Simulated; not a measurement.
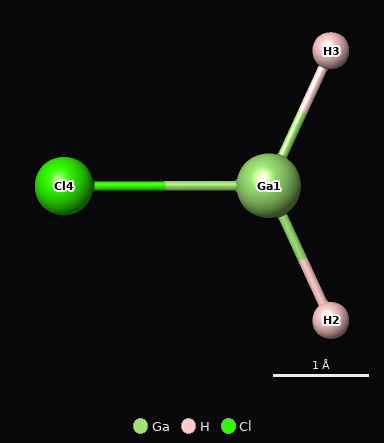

The input geometry (ball-and-stick view, seen on its broad side; atoms are numbered from 1 in the order of the input). Sticks mark near contacts. Bond lengths as drawn: Cl–Ga 2.17 Å and Ga–H 1.57 Å.

## Single-point calculation of GaH$_{2}$Cl

GaH$_{2}$Cl, set up with RHF, ccsd_t/def2-TZVPPP.

The geometry comes from this level: PBE-D4/def2-TZVP.

Input
```yaml
crystal:
  periodic: [false, false, false]
  atoms:
    - {symbol: Ga, position_ang: [0.109323, 0.182615, -0.000860]}
    - {symbol: H, position_ang: [1.665589, 0.016624, 0.013218]}
    - {symbol: H, position_ang: [-0.772141, 1.475811, -0.020409]}
    - {symbol: Cl, position_ang: [-1.002770, -1.675051, 0.008052]}
basis:
  gaussian: {orbitals: def2-TZVPPP}
hamiltonian: {xc: {name: HF}}
correlation: {method: ccsd_t, electrons: outside_noble_gas}
```

Run on 4 threads of Arm Neoverse V1, 23 GiB of memory available, shared host.

Run as:
```bash
dft run in.yaml --threads 4 --pin off --events-out ev --progress --plain --max-ram 3916MiB
```

The program's output
```
Error: [file] can't be read: No such file or directory (os error 2)
```

What the run reported

| quantity | value |
| --- | --- |
| outcome | refused by the program |

A setting was made wrong on purpose: basis. The program refused the input: “[file] can't be read: No such file or directory (os error 2)”

The run behind this (4 atoms in its input) lasted 0.05 s of wall time on 4 threads of Arm Neoverse V1. The machine was shared, so the time is rough. The program was a development build.
